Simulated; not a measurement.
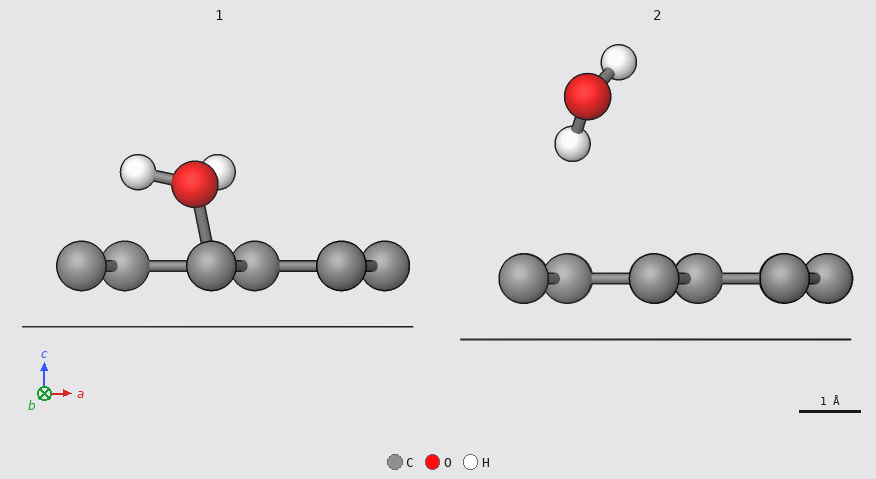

Two geometries of a slab of composition H2C18O, drawn at one scale. One is the start of a relaxation, the other its converged end. Style: ball-and-stick. Shown: the cell of the calculation, outlined in the plane, without the vacuum (origin shifted), along the b axis.

These are results of an electronic-structure code, DFT LDA, scalar-relativistic, plane waves, PAW, not measurements. Settings: plane-wave cutoff 420 eV; k-point mesh 2 × 2 × 1; occupations gaussian; smearing width 0.02 eV; no spin polarisation; atoms relaxed in a fixed cell; force threshold 0.03 eV/Å; at most 60 steps.

**Which one is relaxed?**

Structure 2 is the relaxed one. It is H2O on graphene monolayer, set down by a guess. The run was meant to prepare an end point of a later path (dissociation) calculation, from a guessed geometry; whether the relaxed structure still is that end point isn't judged here. The atom that moves furthest relative to the structure's centre is an H atom (2.04 Å at 28° to the normal (+c side)). By element the largest moves are H 2.04 Å, O 1.69 Å, C 0.24 Å. The cell stays as it was. Near-neighbour distances that change, for instance: C–O 1.440 → 3.342 Å, C–O 1.837 → 3.503 Å, C–O 1.824 → 3.171 Å, H–O 0.959 → 0.975 Å. Near contacts open: C–O (1.44 → 3.34 Å). After 40 accepted moves (50 points after the start) the energy has fallen by 6.837 eV per cell of the calculation. The largest force component goes from 12 to 0.016 eV/Å. The line search rejected the trial steps at points 8, 12, 14, 20, 22, 29, 30, 35 and more of the run, counted from 0. The forces were under the threshold at step 31 (counted from 0), but the run went on from there. The run took 10 min on 1 thread of Intel(R) Xeon(R) Processor @ 2.50GHz (Skylake/Cascade Lake), with other jobs on the host, peak memory 0.58 GiB.

Limits of the set-up: the periodic images lie only 7.4 Å apart, so the values are limited by the cell's size.
